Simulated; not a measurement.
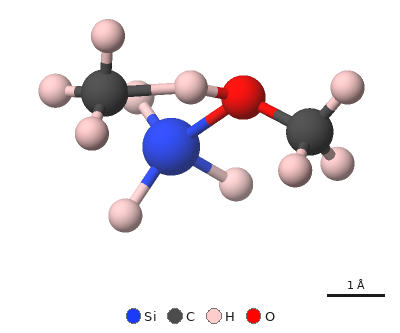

This is the input geometry for a relaxation of C₂H₁₀OSi. Style: ball-and-stick. Shown from a free direction.

The calculation used RKS SPW92 (LDA)/6-31G.

The input:
```yaml
crystal:
  periodic: [false, false, false]
  atoms:
    - {symbol: Si, position_ang: [-0.895341, 0.549323, 0.624832]}
    - {symbol: C, position_ang: [-0.247870, -1.553888, 0.875060]}
    - {symbol: H, position_ang: [-1.049352, 1.938505, 0.041993]}
    - {symbol: H, position_ang: [-2.169652, -0.057274, 0.136392]}
    - {symbol: H, position_ang: [-0.863676, 0.812536, 2.084411]}
    - {symbol: H, position_ang: [0.623051, -0.552106, 0.134067]}
    - {symbol: O, position_ang: [0.788870, 0.502083, -0.139967]}
    - {symbol: C, position_ang: [1.104892, 0.952432, -1.452403]}
    - {symbol: H, position_ang: [-0.673023, -2.193923, 0.096607]}
    - {symbol: H, position_ang: [-0.888820, -1.635354, 1.755411]}
    - {symbol: H, position_ang: [0.715005, -1.985545, 1.185983]}
    - {symbol: H, position_ang: [0.701822, 0.268805, -2.204006]}
    - {symbol: H, position_ang: [0.665805, 1.940533, -1.588249]}
    - {symbol: H, position_ang: [2.188390, 1.013975, -1.550131]}
basis:
  gaussian: {orbitals: 6-31G}
hamiltonian: {xc: lda}
relax: {f_tol: 0.01, max_steps: 60, escape_saddle: false}
```

Run as
```bash
dft run in.yaml --threads 8 --pin off --events-out ev --progress --plain --max-ram 19148MiB
```

Predict the outcome.

The largest move after the best rigid fit is that of O7, 1.14 Å. Largest moves by element: O 1.14 Å, H 1.09 Å, Si 0.67 Å, C 0.63 Å. Among the contacts that change: Si1–C2 2.215 → 3.471 Å, H6–O7 1.102 → 2.200 Å, Si1–H6 1.939 → 2.840 Å, C2–H6 1.520 → 1.107 Å. Bonds break, among them: H6–O7 (1.10 → 2.20 Å). Bond angles that change, for instance: H4–Si1–O7 129.1° → 105.6°, H3–Si1–O7 87.5° → 109.6°, H3–Si1–H4 99.2° → 111.0°. Among other motions, groups turn about O7–C8 by about 105°. The energy falls by 47.1 kcal/mol in 23 geometry steps. The largest force component goes from 1 to 0.0046 eV/Å. Cost: 12 s on 8 threads of Arm Neoverse V2 (shared host).

The structure at the end:

```xyz
14

Si   -1.0417    1.1076    0.2847
C    -0.0768   -2.1602    0.9473
H    -1.6009    2.4487   -0.1735
H    -2.1439    0.0984    0.4712
H    -0.2774    1.3235    1.5849
H     0.1071   -1.4828    0.0910
O    -0.0098    0.4498   -0.9540
C     1.1305    1.2005   -1.3923
H    -1.0643   -2.6377    0.8347
H    -0.0563   -1.5833    1.8885
H     0.7037   -2.9381    0.9847
H     1.6272    0.6160   -2.1847
H     0.8430    2.1885   -1.8123
H     1.8596    1.3693   -0.5702
```

The end point in the same view:

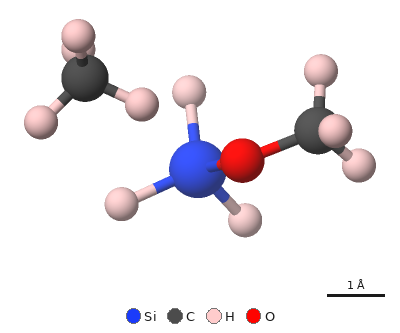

Limits of the set-up: the basis has no polarisation functions, which atoms past neon need.
